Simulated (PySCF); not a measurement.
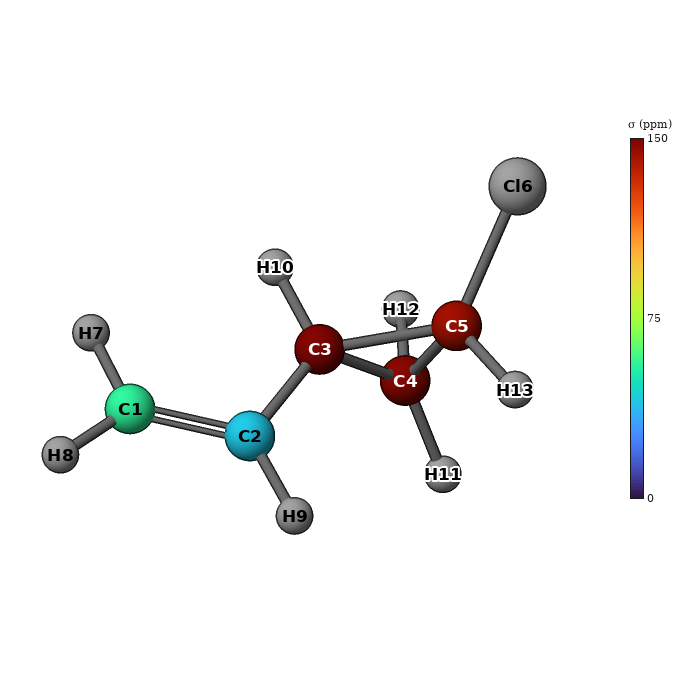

Atoms are coloured by their isotropic NMR shieldings (C only, the others grey). Geometry: a distorted geometry made from a computed GFN2-xTB structure, not a minimum. Properties computed with GIAO PBE0/pcSseg-1 NMR shielding, non-relativistic, gas phase (PySCF 2.14.0).

Which C atom is the most shielded (lowest chemical shift)?

Answer. C3 (148.8 ppm).

Which C atom is the least shielded (highest chemical shift)?

Answer. C2 (40.0 ppm).

How wide is the range of C shifts?

Answer. 108.8 ppm.

List the isotropic NMR shieldings of the C atoms.

| atom | σ (ppm) |
| --- | --- |
| C1 | 55.8 |
| C2 | 40.0 |
| C3 | 148.8 |
| C4 | 147.5 |
| C5 | 143.4 |

Time and hardware: the PBE0/pcSseg-1 NMR shielding run behind this (13 atoms in its input) took 26 s (wall time) on one thread (processor not recorded).
